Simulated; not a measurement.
CH3ClOSi (SMILES C[Si](=O)Cl)

```json
{"atom": "C", "x (Å)": "-0.0759", "y (Å)": "0.8649", "z (Å)": "-0.1663"}
{"atom": "Si", "x (Å)": "0.2585", "y (Å)": "-0.9148", "z (Å)": "0.3140"}
{"atom": "O", "x (Å)": "-0.7304", "y (Å)": "-1.9090", "z (Å)": "0.9589"}
{"atom": "Cl", "x (Å)": "2.2145", "y (Å)": "-1.4081", "z (Å)": "-0.1450"}
{"atom": "H", "x (Å)": "-0.9271", "y (Å)": "0.8894", "z (Å)": "-0.8671"}
{"atom": "H", "x (Å)": "-0.3701", "y (Å)": "1.4266", "z (Å)": "0.7362"}
{"atom": "H", "x (Å)": "0.8012", "y (Å)": "1.3401", "z (Å)": "-0.6291"}
```

Level of theory: RKS PBE-D4/6-31G*.

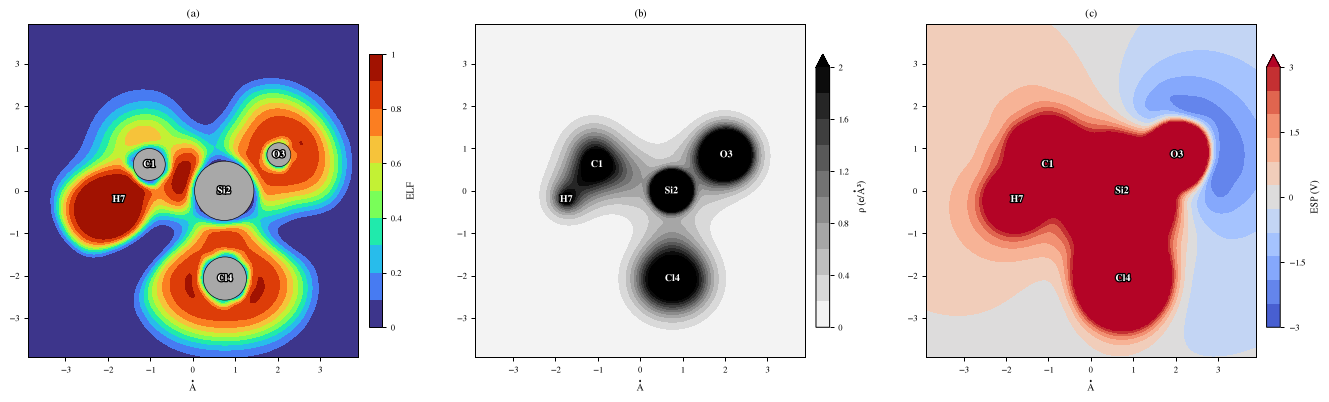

Figure 1. (a) ELF; (b) total electron density; (c) molecular electrostatic potential on the plane of atoms C1, Si2 and Cl4. Grey discs cover the atomic cores in the ELF map.

> Describe what can be read from this map.

- The section cuts through C, Si, O, Cl and H sites.
- Si–O (1.54 Å): ρ is about 1.4 e/Å³ halfway; the ELF peaks at about 0.80 between the atoms (a shared but strongly polarised pair).
- C–Si (1.87 Å): ρ at the midpoint is about 0.94 e/Å³; the ELF peaks at about 0.95 between the atoms (a covalent bond).
- Si–Cl (2.07 Å): ρ is about 0.86 e/Å³ halfway; the ELF peaks at about 0.90 between the atoms (a shared but strongly polarised pair).
- C–H (1.10 Å): the density is about 1.9 e/Å³ at the midpoint; the ELF climbs to about 1 towards the hydrogen, as it does in any bond to H (a covalent bond by its length).
- The ELF also peaks beside Cl4 and O3, away from the bonds: lone-pair regions.
- In this plane, outside the dense part of the molecule, the potential is most negative (−2.2 V) near O3.

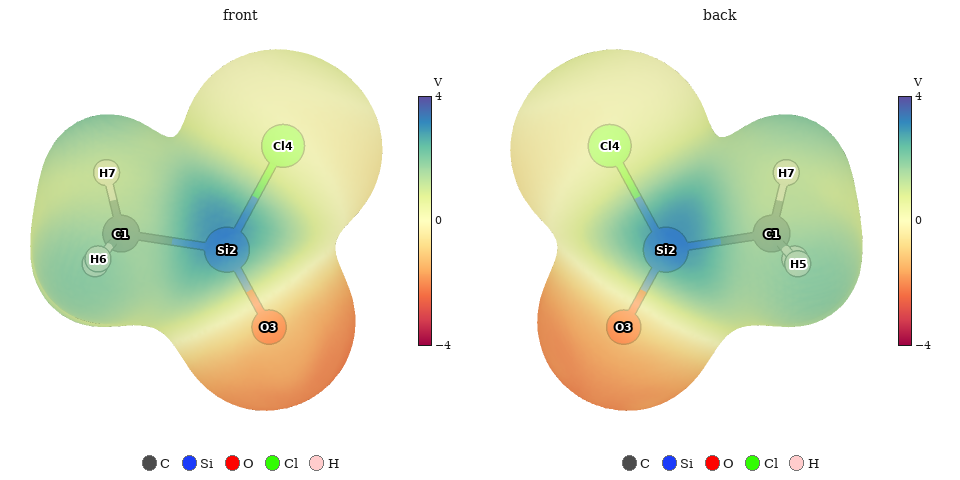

Figure 2. The electrostatic potential painted on the density surface at 0.004 e/bohr³, seen from the front and from behind; red is negative and blue positive.

> Where is the surface potential most negative and most positive?

The most negative region (about −2.1 V) lies over O3, the most positive (about +3.0 V) over Si2. Cl4 shows a σ-hole: about +0.5 V at the tip opposite its bond, against about 0.0 V on its flanks. O3 is a likely acceptor of a hydrogen bond.

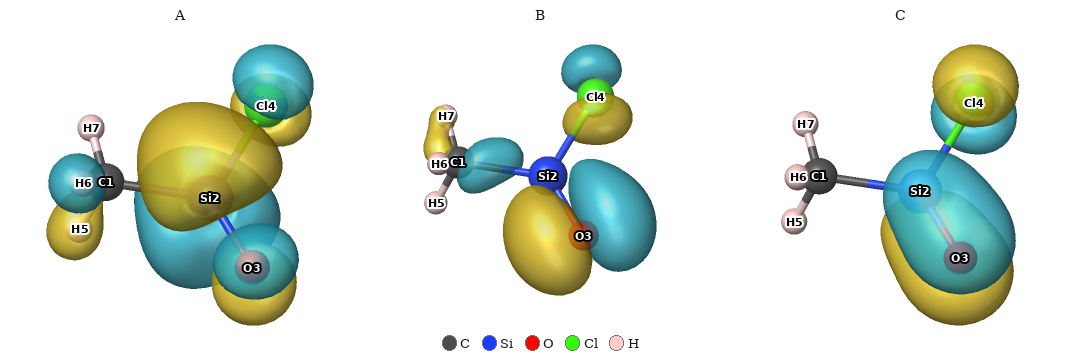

Figure 3. Three frontier orbitals at ±0.1 Å⁻³ᐟ² (yellow and cyan are the two phases), in no order.

> Order the three orbitals by energy and name them.

C is the HOMO−1 (−7.28 eV). By Hirshfeld shares it lies mainly on O3 (about 65 %), Si2 (about 20 %) and Cl4 (about 10 %). B is the HOMO (−6.66 eV). Its weight (Hirshfeld) is mainly on O3 (about 75 %), Si2 (about 15 %) and Cl4 (about 5 %); largely a lone pair of O3. A is the LUMO (−2.15 eV). It lies mainly on Si2 (about 55 %), O3 (about 20 %), Cl4 (about 10 %) and C1 (about 5 %).

> What is the HOMO–LUMO gap?

4.51 eV between the orbital energies.

The PBE-D4/6-31G* relaxation behind this (7 atoms in its input) took 14 s (wall time) on one thread of Arm Neoverse V1, with a peak memory of 0.16 GiB. The command was `dft run input.yaml --threads 1 --pin off --max-ram 2048MiB --backend cpu --events-out ev --progress --plain --runs-dir out`. The host was shared, and the program was a development build.
